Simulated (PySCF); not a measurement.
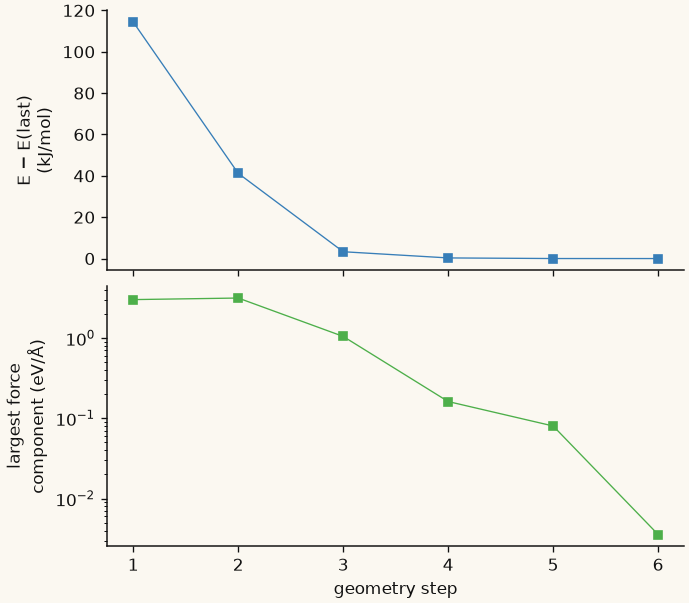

History of a geometry optimisation. The run: O2Rh molecule (charge +1), by PySCF, RKS-based PBE0, Rh def2-TZVP with ECP28, O def2-TZVP; non-relativistic Hamiltonian with scalar-relativistic core potentials; density fitting. The start has point group C2v, which is kept. A held symmetry can leave a saddle point.

The optimisation met its thresholds at geometry 6, counting the start as the first. The energy fell by about 110 kJ/mol from the first step to the last. The largest force component goes from about 3 eV/Å at the start to 4 × 10⁻³ eV/Å at the end.

Cost: the PySCF run behind this (3 atoms in its input) took 5.9 s of wall time on 4 threads (processor not recorded).
